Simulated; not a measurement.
# Gate voltage at the highest density: 1T-VSe2 monolayer

A layer charged from two gates alike needs a voltage that grows with the carrier density; the slope is e over the total capacitance.

Set-up. Plane waves with PAW datasets (the program's set soft_2), PBE-D3(BJ); isolated slab, charged sheets 4 Å from the outer atoms behind model barriers, atoms held, Fermi-Dirac smearing of 0.02585 eV. The voltage is that of the gates (their mean) against the layer's Fermi level, from the uncharged case, which has no gap over 0.05 eV.

| run | added electrons (10¹³ per cm²) | gate voltage (V) |
| --- | --- | --- |
| run 1 | −1.00 | −0.27 |
| run 2 | −2.00 | −0.55 |
| run 3 | −4.00 | −1.09 |
| run 4 | −7.00 | −1.92 |
| run 5 | −11.00 | ? |

Q: Estimate the withheld value from the rows shown.

A least-squares line through the 4 rows shown has slope 0.2745 and intercept 0.0033; no row lies more than 0.01 V off it. The capacitance is 1.602/0.2745 = 5.84 µF/cm², against 4.43 µF/cm² for plates 4 Å apart in vacuum on both sides; it is the larger, as where the added charge has its centre outside the outer atoms (not examined here). At −11.00 it gives 0.2745 × (−11.00) + 0.0033 = −3.02 V, beyond the rows fitted. Rounding and scatter of the rows alone allow about ±0.012 V there.

The run itself gives −3.02 V: a miss of 0.00 V, or 0.0 % of the value. The line holds within the rounding of the rows.

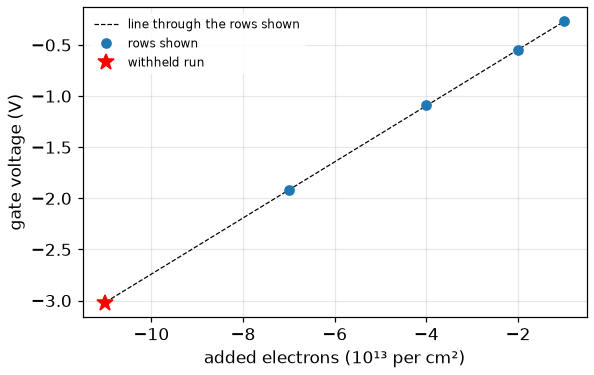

The fit and the withheld run.

Caveats: The gates are model sheets, not atoms, and low densities sample few k-points.

Wall times in the study that this comes from, which may hold more runs than are used here (PBE-D3(BJ), spin-polarised, VSe2, 3 atoms, cutoff 420 eV), all on 4 threads of Arm Neoverse V1, shared host:

| run | charge | k-mesh | wall time |
| --- | --- | --- | --- |
| cell relaxation | 0 | 12×12×1 | 40 s |
| SCF, bands and DOS | 0 | 48×48×1 | 3.1 min |
| SCF and bands | +0.009348 | 48×48×1 | 3 min |
| SCF and bands | +0.018696 | 48×48×1 | 3 min |
| SCF and bands | +0.037392 | 48×48×1 | 3.1 min |
| SCF and bands | +0.065434 | 48×48×1 | 3.1 min |
| SCF and bands | +0.102826 | 48×48×1 | 3.1 min |
| SCF, bands and DOS | -0.018696 | 48×48×1 | 3 min |
| SCF, bands and DOS | -0.056086 | 48×48×1 | 2.9 min |
